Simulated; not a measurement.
**F2 molecule as a reference phase**

Wanted: F2 molecule at rest, in the settings of the defect cells.

Main program and level: unnamed code; plane-wave PAW DFT, wPBEh; relaxation of a reference phase for chemical potentials; PAW set soft_1.

### 1. The starting structure

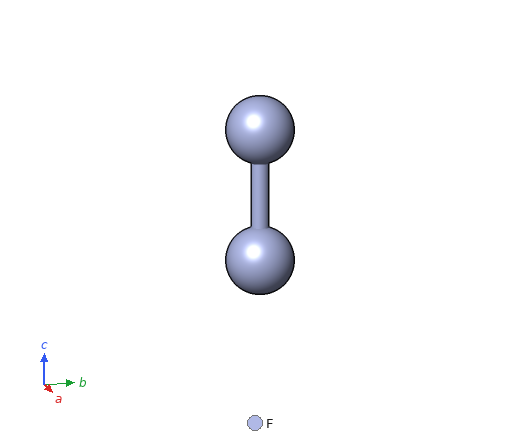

Start, viewed slightly off an axis; fluorine light blue.

The cell holds 2 atoms: 2 F. Its edges and angles: a = 12.000 Å, b = 12.500 Å, c = 13.000 Å, α = 90.0°, β = 90.0°, γ = 90.0°. Vacuum lies along a, b and c.

### 2. Reference phase

The atoms that the input leaves free are moved downhill until their forces fall under the threshold; the cell stays fixed.

Contents of F.wpbeh/input.yaml:

```yaml
crystal:
  lattice:
    - [12.0, 0.0, 0.0]
    - [0.0, 12.5, 0.0]
    - [0.0, 0.0, 13.0]
  atoms:
    - { symbol: F, position: [0.45, 0.47, 0.4462468728] }
    - { symbol: F, position: [0.45, 0.47, 0.5537531272] }
basis:
  ecutwfc: 420
  xc_grid: 2
hamiltonian:
  xc: wpbeh
  pseudopotentials: { kind: paw, paw: { folder: soft_1 } }
kpoints:
  mp_grid: { grid: [1, 1, 1] }
scf:
  occupations: { method: fixed }
  max_iter: 150
output:
  forces: true
relax:
  f_tol: 0.01
  max_steps: 60
checkpoint:
  write: "../F.wpbeh.run"
  compress: false
  write_wavefunctions: false
  write_every: 100000
```

On the command line:

```
$ dft run input.yaml --threads 4 --pin off --max-ram 13189MiB --backend cpu --events-out ev --progress --plain --runs-dir out
```

Numbers of over 12 decimals in the logs are rounded to 6 here.

The program printed:

```text
[... repeated set-up lines and file paths are left out, and long positions are rounded to six places ...]
Engine: dft, aarch64-unknown-linux-gnu
Pseudopotentials: kind: paw
Pseudopotential: F, paw, valence charge 7, recommended cutoff 420 eV (normal), soft_1/F.paw
Functional definition: wPBEh
  parameter a = 0.25
  parameter omega = 0.11/bohr
  exchange = wpbe_x - a*pbe_x_sr(omega) + a*exact_x_sr(omega)
  correlation = pbe_c
davidson cushion auto → on  (no smearing: the cushion is to keep the highest requested band from converging to the state above it; pin scf.eigensolver.cushion to override)
Crystal: 2 atoms, lattice volume = 1950.000 Å³
Basis set: ecut = 420 eV, 38063 PW (Γ), exchange–correlation on 162×180×180 points (8 copies of the dense FFT grid, shifted against one another)
Bands: 11, of which v1, the nominal top of the filled ones, is band 7 counted from 1 (6 counted from 0)
Symmetry: 8 space group operations
Space group: Pmmm (ITA 47), of the structure as read, at distance tolerance 1.2e-4 Å
k-points: 1
Non-local potential: F, projectors of the file, l = 0: 2, l = 1: 2, l = 2: 1
PAW form: soft (Blöchl's): semilocal exchange-correlation on the pseudo side does not see the compensation charge
PAW frozen core: F, regenerated for the run's functional, and the local potential with it (the file was generated under x = pbe(κ = 0.804, μ = 0.219515), c = pbe(β = 0.066725))
PAW one-centre angular grid: F, 110 points (default); XC on 64 Gauss nodes
Initial density: superposition of atomic densities (neutral atoms: chi_scale 0, normalization atom)
Initial wavefunctions: pseudopotential atomic-orbital guess
Functional: x = wpbeh, c = pbe(β = 0.066725), warm-up for x = wpbeh + 0.25 (exact − pbe) at short range (hse, ω = 0.207870 Å⁻¹), c = pbe(β = 0.066725); HSE06 as its authors and Libxc compose it (pw.x's `hse`: `xc: hse06`)
iter 1 solved again at ethr=1.32e-2 eV; its pass at ethr=1.00e-1 eV (dr2=1.85e0 eV) is discarded
SCF iter   1: F=—  HF=-1612.785744 eV  |F-HF|=—  |Δ(HF+E_count)|=         —  Δρ=2.12e-2  dr2=1.79e0  ethr=1.32e-2  ⟨swp⟩=12.0  Hψ=82  notcnv=0
preconditioner: auto → none  [insulator: Δε(μ)=4.940 eV  Ē_g=11.109 eV  n_scr=56 (ndim 8)  ℏωp=2.7 eV  f_vac=0.960]
SCF iter   2: F=—  HF=-1612.082342 eV  |F-HF|=—  |Δ(HF+E_count)|=   7.03e-1  Δρ=9.50e-3  dr2=3.01e-1  ethr=1.28e-2  ⟨swp⟩=3.0  Hψ=27  notcnv=0
iter 3 solved again at ethr=2.69e-5 eV; its pass at ethr=2.15e-3 eV (dr2=3.76e-3 eV) is discarded
SCF iter   3: F=—  HF=-1611.958325 eV  |F-HF|=—  |Δ(HF+E_count)|=   1.24e-1  Δρ=9.72e-4  dr2=2.77e-3  ethr=2.69e-5  ⟨swp⟩=5.0  Hψ=70  notcnv=0  defer=2
eigensolver tolerance schedule: the retry pair's looser diagonalisation over-reported the residual by 0.36 of it (diagonalisation noise at 0.36 of the residual, at the tolerance the schedule requests for it); [...]
SCF iter   4: F=—  HF=-1611.957870 eV  |F-HF|=—  |Δ(HF+E_count)|=   4.55e-4  Δρ=1.17e-4  dr2=6.75e-5  ethr=1.98e-5  ⟨swp⟩=5.0  Hψ=33  notcnv=0  defer=1
SCF iter   5: F=—  HF=-1611.957984 eV  |F-HF|=—  |Δ(HF+E_count)|=   1.15e-4  Δρ=5.91e-5  dr2=2.37e-5  ethr=4.82e-7  ⟨swp⟩=5.0  Hψ=44  notcnv=0  defer=2
SCF iter   6: F=—  HF=-1611.957978 eV  |F-HF|=—  |Δ(HF+E_count)|=   6.82e-6  Δρ=5.87e-6  dr2=2.73e-7  ethr=1.69e-7  ⟨swp⟩=5.0  Hψ=38  notcnv=0  defer=1
SCF iter   7: F=-1611.957978 eV  HF=-1611.957978 eV  |F-HF|=5.52e-9  |Δ(HF+E_count)|=   7.13e-8  Δρ=9.10e-7  dr2=8.02e-9  ethr=1.95e-9  ⟨swp⟩=4.0  Hψ=38  notcnv=0  defer=3
SCF 1 converged in 7 iterations: F = -1611.957978 eV  dr2 = 8.02e-9
  greatest PAW one-centre occupation: 0.938 electrons in one spin orbital (limit 2), on the F atom at site 1 (counted from 0), in its partial waves of l = 0
Initial density: handed on by an earlier stage of this run
Initial wavefunctions: those handed on with the density
Functional: x = wpbeh + 0.25 (exact − pbe) at short range (hse, ω = 0.207870 Å⁻¹), c = pbe(β = 0.066725); HSE06 as its authors and Libxc compose it (pw.x's `hse`: `xc: hse06`)
Exchange kernel: α = 0.2500, screened, ω = 0.2079 Å⁻¹, Wigner–Seitz truncation, v(0) = 990.6604 eV·Å³, q-mesh 1×1×1, nearest image of the exchange supercell L = 12.00 Å, pair-density grid 81×81×90, without the augmentation charges, whose exchange is taken in [...]
Frozen-core exchange: fock
iter 1 solved again at ethr=3.76e-5 eV; its pass at ethr=1.00e-1 eV (dr2=5.26e-3 eV) is discarded
SCF iter   1: F=—  HF=-1611.247915 eV  |F-HF|=—  |Δ(HF+E_count)|=         —  Δρ=9.94e-4  dr2=6.79e-3  ethr=3.76e-5  ⟨swp⟩=7.0  Hψ=77  notcnv=0
SCF iter   2: F=—  HF=-1611.245344 eV  |F-HF|=—  |Δ(HF+E_count)|=   2.57e-3  Δρ=4.88e-4  dr2=1.41e-3  ethr=3.76e-5  ⟨swp⟩=3.0  Hψ=28  notcnv=0  defer=2
SCF iter   3: F=—  HF=-1611.248793 eV  |F-HF|=—  |Δ(HF+E_count)|=   3.45e-3  Δρ=1.63e-4  dr2=2.24e-4  ethr=8.40e-6  ⟨swp⟩=4.0  Hψ=36  notcnv=0  defer=2
SCF iter   4: F=—  HF=-1611.248701 eV  |F-HF|=—  |Δ(HF+E_count)|=   9.24e-5  Δρ=2.31e-5  dr2=9.29e-6  ethr=1.56e-6  ⟨swp⟩=8.0  Hψ=42  notcnv=0
SCF iter   5: F=-1611.248716 eV  HF=-1611.248718 eV  |F-HF|=2.46e-6  |Δ(HF+E_count)|=   1.75e-5  Δρ=1.30e-5  dr2=6.14e-7  ethr=5.70e-8  ⟨swp⟩=5.0  Hψ=44  notcnv=0  defer=2
SCF 2 stopped early in 5 iterations: F = -1611.248716 eV  dr2 = 6.14e-7
  Residual-converged pass: ⟨swp⟩=3.0  Hψ=27  notcnv=0  max |occ|·‖R‖ = 3.4e-6 eV (tolerance 6.7e-6 eV)  dr2=6.09e-7  dr2_onsite=1.71e-7  max |Δocc| = 0.0e0
hybrid outer 1: dexx = +4.287e-3 eV, tail = 1.33e-5 eV
SCF iter   1: F=—  HF=-1611.248735 eV  |F-HF|=—  |Δ(HF+E_count)|=         —  Δρ=7.22e-6  dr2=2.55e-7  ethr=4.73e-7  ⟨swp⟩=3.0  Hψ=29  notcnv=0
SCF iter   2: F=—  HF=-1611.248735 eV  |F-HF|=—  |Δ(HF+E_count)|=   2.13e-7  Δρ=3.75e-6  dr2=1.60e-7  ethr=1.52e-9  ⟨swp⟩=7.0  Hψ=45  notcnv=0
SCF iter   3: F=—  HF=-1611.248735 eV  |F-HF|=—  |Δ(HF+E_count)|=   4.77e-8  Δρ=1.22e-6  dr2=1.95e-8  ethr=8.42e-10  ⟨swp⟩=3.0  Hψ=32  notcnv=0
SCF iter   4: F=-1611.248735 eV  HF=-1611.248735 eV  |F-HF|=1.37e-9  |Δ(HF+E_count)|=   1.14e-7  Δρ=6.03e-7  dr2=2.09e-9  ethr=7.74e-11  ⟨swp⟩=6.0  Hψ=47  notcnv=0  defer=1
SCF 3 converged in 4 iterations: F = -1611.248735 eV  dr2 = 2.09e-9
  Residual-converged pass: ⟨swp⟩=3.0  Hψ=24  notcnv=0  max |occ|·‖R‖ = 7.4e-7 eV (tolerance 8.9e-7 eV)  dr2=2.09e-9  dr2_onsite=2.47e-10  max |Δocc| = 0.0e0
hybrid outer 2: dexx = +1.400e-7 eV, tail = 8.76e-9 eV, Δε = 1.46e-3 eV (about 4.23e-5 eV left of the loop's levels), ΔF = 9.04e-3 eV/Å (tail 9.06e-4)
relax step   1: F+E_penalty+E_count = -1611.24873503 eV  Δ(F+E_penalty+E_count) = +0.000e0 eV  max|allowed force component| = 7.160e-1 eV/Å  Δτ_max = 0.0000 Å  (16 SCF iters, accepted)
[... the SCF cycles and remarks between the steps are left out from here to the last step ...]
relax step   2: F+E_penalty+E_count = -1611.25443723 eV  Δ(F+E_penalty+E_count) = -5.702e-3 eV  max|allowed force component| = 2.666e-1 eV/Å  Δτ_max = 0.0057 Å  (7 SCF iters, dr2 threshold 3.20e-5 eV, accepted)
relax step   3: F+E_penalty+E_count = -1611.25534416 eV  Δ(F+E_penalty+E_count) = -9.069e-4 eV  max|allowed force component| = 2.491e-3 eV/Å  Δτ_max = 0.0034 Å  (9 SCF iters, dr2 threshold 4.44e-6 eV, accepted)
iter 1 solved again at ethr=3.29e-11 eV; its pass at ethr=1.00e-1 eV (dr2=4.61e-9 eV) is discarded
SCF iter   1: F=—  HF=-1611.255344 eV  |F-HF|=—  |Δ(HF+E_count)|=         —  Δρ=1.62e-6  dr2=5.11e-9  ethr=3.29e-11  ⟨swp⟩=14.0  Hψ=69  notcnv=0
SCF iter   2: F=-1611.255344 eV  HF=-1611.255344 eV  |F-HF|=3.93e-8  |Δ(HF+E_count)|=   5.93e-8  Δρ=7.78e-7  dr2=1.52e-9  ethr=3.29e-11  ⟨swp⟩=4.0  Hψ=33  notcnv=0  defer=3
SCF 9 converged in 2 iterations: F = -1611.255344 eV  dr2 = 1.52e-9
  Residual-converged pass: ⟨swp⟩=2.0  Hψ=22  notcnv=0  max |occ|·‖R‖ = 3.9e-6 eV (tolerance 6.7e-6 eV)  dr2=1.51e-9  dr2_onsite=2.32e-10  max |Δocc| = 0.0e0
hybrid outer 1: dexx = +4.007e-11 eV, tail = 2.58e-9 eV
SCF iter   1: F=—  HF=-1611.255344 eV  |F-HF|=—  |Δ(HF+E_count)|=         —  Δρ=7.67e-7  dr2=1.06e-9  ethr=9.22e-11  ⟨swp⟩=10.0  Hψ=45  notcnv=0
SCF iter   2: F=-1611.255344 eV  HF=-1611.255344 eV  |F-HF|=1.61e-8  |Δ(HF+E_count)|=   2.33e-8  Δρ=3.74e-7  dr2=2.40e-10  ethr=7.55e-12  ⟨swp⟩=4.0  Hψ=33  notcnv=0  defer=3
SCF 10 converged in 2 iterations: F = -1611.255344 eV  dr2 = 2.40e-10
  Residual-converged pass: ⟨swp⟩=3.0  Hψ=25  notcnv=0  max |occ|·‖R‖ = 3.3e-7 eV (tolerance 3.4e-7 eV)  dr2=2.39e-10  dr2_onsite=6.85e-11  max |Δocc| = 0.0e0
hybrid outer 2: dexx = +3.439e-12 eV, tail = 6.19e-10 eV, Δε = 1.52e-5 eV (about 1.91e-5 eV left of the loop's levels), ΔF = 3.78e-5 eV/Å (tail 1.03e-4)
relax step   4: F+E_penalty+E_count = -1611.25534418 eV  Δ(F+E_penalty+E_count) = -1.043e-8 eV  max|allowed force component| = 2.783e-3 eV/Å  Δτ_max = 0.0000 Å  (4 SCF iters, accepted)
hybrid SCF converged: 2 outer / 4 inner (+0 warm-up), last move |dexx| = 3.44e-12 eV, tail = 6.19e-10 eV
Stability not checked: this state was not tested for a lower state beside it, because the functional holds exact exchange (a hybrid, or Hartree-Fock), whose exchange loop this test does not read (fock_operator; see scf.lower_state_search)
Free energy (F): -1611.255344 eV
Harris-Foulkes:  -1611.255344 eV  (|F-HF|=1.61e-8)
Internal energy: -1611.255344 eV  (E = F + TS)
E sigma→0 (E₀):  -1611.255344 eV
Fermi energy:    -11.154718 eV
--- Per-component energies (eV) ---
  E_band       = -274.192830
  E_kinetic    = 389.514500
  E_local      = -3147.932207  (includes V_loc(G=0)·N_el)
  E_nonlocal   = 171.653870
  E_hartree    = 1341.102853
  E_xc         = -120.633945
  E_vxc        = -153.299780  (∫ρ·V_xc dr)
  E_exx        = -51.593307  (= α·E_x^exact, valence–valence)
  E_paw        = -386.090834  (= ΣΔE_a)
  E_vpaw       = -113.149885  (= ΣTr[D̂ρ^β])
  E_aug_tail   = 0.001511  (compensation charges beyond the density's cutoff)
  E_ewald      = 192.769616
  E_core_change = -0.047400  (= ΣΔE_core)
  E_smearing   = -0.000000  (= −TS)
  E_closure    = 0.000001  (closes the sum)
  Σ components = -1611.255344   (vs F -1611.255344, Δ=-2.27e-13)
--- Forces (eV/Å), atoms counted from 1 ---
  atom   1  F      0.00000000    -0.00000000    -0.00278284
  atom   2  F      0.00000000    -0.00000000     0.00278284
  max |Σ_I F_I| component: 3.31e-24 eV/Å
--- Band table (eV) ---
  k-point 0: bands = ["-37.6877", "-30.4535", "-16.6051", "-15.0203", "-15.0203", "-11.1547", "-11.1547", "-3.7640", "-0.1226"]
  guard bands above this table: 2 of the run's 11 bands. The solve was not asked for them (output.publish_guard_bands: true or output.eigenvalues: true publishes all)
--- Relaxed structure (4 steps of the walk, 4 accepted, 0 SCFs on fresh bases) ---
  F+E_penalty+E_count = -1611.25534418 eV   max|allowed force component| = 2.783e-3 eV/Å
  atoms:
    - { symbol: F, position: [0.45, 0.470000, 0.446947] }
    - { symbol: F, position: [0.45, 0.470000, 0.553053] }
```

It took 15 s on 4 threads of Arm Neoverse V2, shared host; peak memory 1.4 GiB.

Step by step:

| step | energy less that of the first step (eV) | largest force component (eV/Å) |
| --- | --- | --- |
| 1 | 0.0000 | 0.7160 |
| 2 | -0.0057 | 0.2666 |
| 3 | -0.0066 | 0.0025 |
| 4 | -0.0066 | 0.0028 |

The run keeps the 8 symmetry operations that it works with, so distortions that break them were not tested.

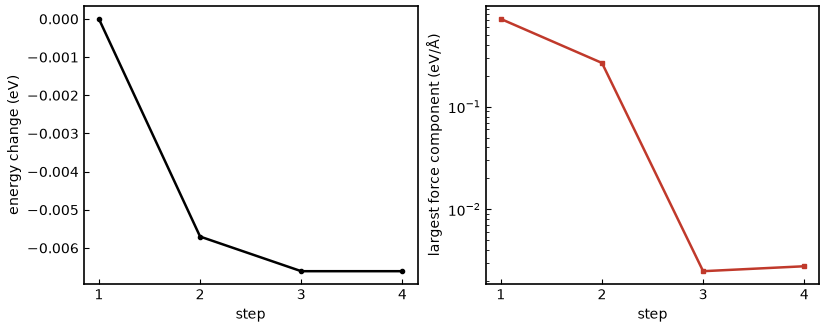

Energy and largest force along the relaxation.

Final coordinates:

```xyz
2
Lattice="12.0000 0.0000 0.0000 0.0000 12.5000 0.0000 0.0000 0.0000 13.0000" Properties=species:S:1:pos:R:3
F     5.4000    5.8750    5.8103
F     5.4000    5.8750    7.1897
```

This step gave:

```
energy per atom on the program's zero : -805.6277 eV
```

The relaxation ends 3.3 meV an atom lower, with a largest force component of 0.0028 eV/Å.

### 3. Results

```json
{"bond length": "1.379 Å"}
```

In words: First to last step the energy falls by 0.007 eV; the largest move, 0.009 Å, is that of F1 and 1 other atom alike. The energy per atom is on the program's own zero and has a meaning only in differences between runs alike.

[Logs are printed without paths, hosts, clocks, repeated set-up lines and the standing remarks that a program may print on its own settings, such as how far it seeks lower states.]

[Elemental Th, Pa, Ac and Ra were run at their measured lattice, without relaxation.]

[Hosts, paths, dates, database ids (printed as entryN), source tags and the programs' standing remarks are cut or masked in the printed files.]
